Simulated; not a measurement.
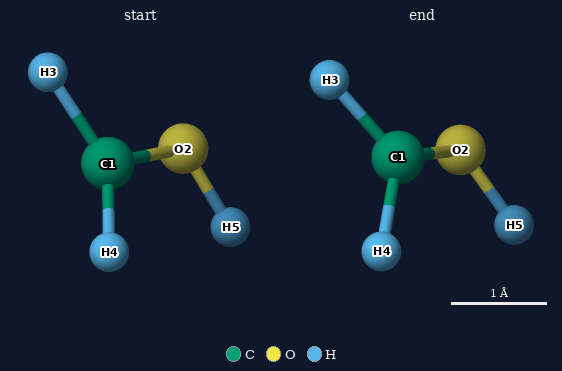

The structure of CH3O (multiplicity 2) (coarse preliminary run) before (left) and after (right) a relaxation, at one scale.

A ball-and-stick model, seen from a free direction.

The start comes from a force field.

Computed with an electronic-structure code, UKS PBE-D4/def2-SVP.

Input file:
```yaml
crystal:
  periodic: [false, false, false]
  atoms:
    - {symbol: C, position_ang: [-0.308800, -0.338900, -0.080800]}
    - {symbol: O, position_ang: [0.256800, 0.878300, 0.175600]}
    - {symbol: H, position_ang: [-1.458900, -0.230200, -0.221300]}
    - {symbol: H, position_ang: [0.333600, -1.161500, -0.170800]}
    - {symbol: H, position_ang: [1.227100, 0.778600, 0.255900]}
basis:
  gaussian: {orbitals: def2-SVP}
magnetization: {spin_polarized: true, initial_magnetization: 1}
hamiltonian: {xc: pbe, dispersion: d4}
relax: {f_tol: 0.03, max_steps: 200}
```

> What changed between the two?

Over 6 accepted moves (8 points after the start) the energy falls by 17.4 kJ/mol. The largest force component goes from 2.8 to 0.02 eV/Å. The line search rejected the trial steps at points 4, 5 of the run, counted from 0. The largest move after the best rigid fit is that of C1, 0.12 Å. By element the largest moves are C 0.12 Å, H 0.09 Å, O 0.07 Å. Among the contacts that change: C1–H3 1.164 → 1.100 Å, C1–H4 1.048 → 1.104 Å, O2–H5 0.979 → 0.974 Å. Bond angles that change, for instance: H3–C1–H4 132.0° → 120.1°, O2–C1–H3 110.4° → 113.5°. The run took of the order of 11 core-seconds on a shared host.
